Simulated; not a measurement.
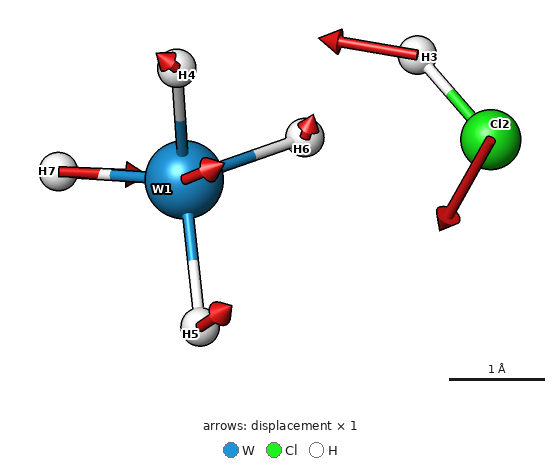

This is a relaxation of WH5Cl. The starting structure is drawn; red arrows show the displacements, at their true length. The two geometries are superimposed by the best rigid fit.

The picture is a ball-and-stick view, seen at a tilt.

The run was meant to prepare an end point of a later path (reaction) calculation, from a guessed geometry; whether the relaxed structure still is that end point isn't judged here.

Method: RKS PBE0-D4/def2-SVP. (no spin polarisation; force threshold 0.03 eV/Å; at most 50 steps)

What happened in the run?

Answer. The atom that moves furthest after the best rigid fit is Cl2 (1.38 Å). By element the largest moves are Cl 1.38 Å, H 1.10 Å, W 0.60 Å. Among the contacts that change: W1–H3 2.918 → 1.653 Å, W1–Cl2 3.585 → 2.383 Å, Cl2–H3 1.334 → 2.409 Å, W1–H6 1.699 → 1.654 Å. New bonds form, among them: W1–Cl2 (3.58 → 2.38 Å), W1–H3 (2.92 → 1.65 Å). Bonds break, among them: Cl2–H3 (1.33 → 2.41 Å). Among the angles between lasting bonds that change: H6–W1–H7 100.7° → 67.4°, H5–W1–H6 114.1° → 127.3°, H4–W1–H6 107.1° → 118.7°. The energy falls by 2.140 eV in 14 geometry steps. Largest force component: 1.1 eV/Å at the start, 0.016 eV/Å at the end.

Limits of the set-up: the start holds two separate molecules, 2.4 Å apart at their closest, whose relative position is a soft coordinate.

Run time: the PBE0-D4/def2-SVP relaxation behind this (7 atoms in its input) took 25 s of wall time on one thread of AMD EPYC 9R45 (Zen 5), with a peak memory of 0.18 GiB. Launch command: `dft run input.yaml --threads 1 --pin off --max-ram 2048MiB --backend cpu --events-out ev --progress --plain --runs-dir out`. The host was shared, and the program was a development build.
